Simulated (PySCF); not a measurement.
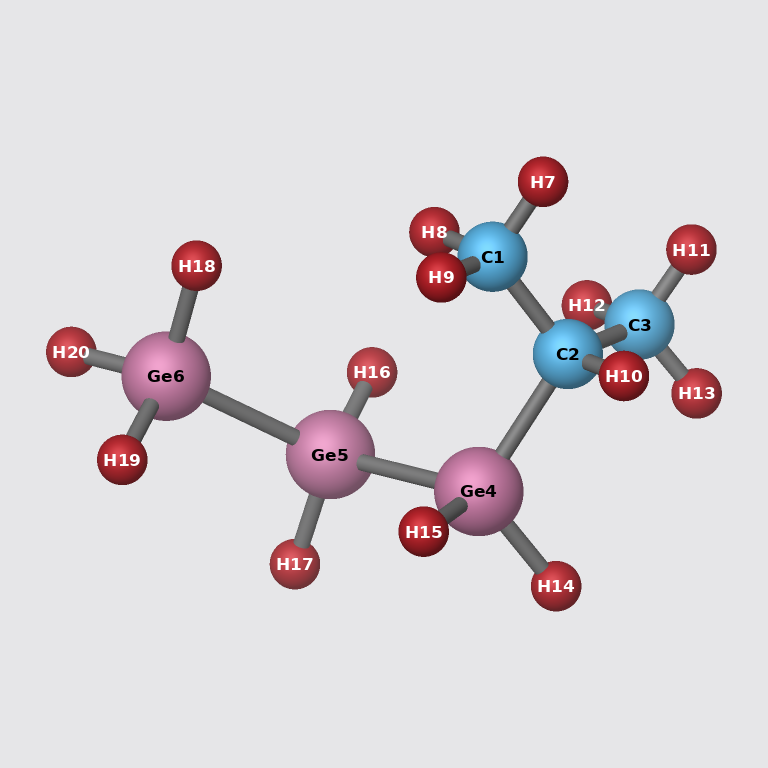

Computed geometry: PBE0-D3(BJ)/def2-SVP optimisation. No frequency run is at hand to confirm it as a minimum.

Give the bond lengths. Leave out bonds to hydrogen.

```
   bond  length (Å)
  C1–C2       1.524
  C2–C3       1.525
 C2–Ge4       1.976
Ge4–Ge5       2.431
Ge5–Ge6       2.424
```

Time and hardware: the PBE0-D3(BJ)/def2-SVP geometry optimisation behind this (20 atoms in its input) needed 6.5 min of wall time on one thread (processor not recorded).
